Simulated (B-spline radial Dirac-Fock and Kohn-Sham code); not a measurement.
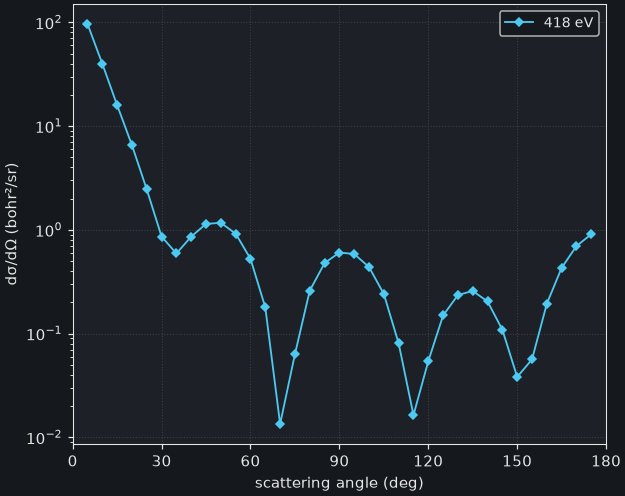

Differential cross section for elastic electron scattering against angle at 418 eV, computed at the marked angles. The figure is for neutral lead. Computed with a radial B-spline solver: Dirac partial waves in the static Dirac–Fock field with Furness–McCarthy exchange, no polarisation or absorption.

> Where are the minima at 418 eV?

Near 35° (0.59 bohr²/sr), 70° (0.013 bohr²/sr), 115° (0.016 bohr²/sr) and 150° (0.038 bohr²/sr), to the spacing of the grid.

> What does this calculation give for the integrated and first transport cross sections at 418 eV, and for the share scattered backwards?

17.6 and 3.76 bohr²; 8.7 % goes into the backward hemisphere.
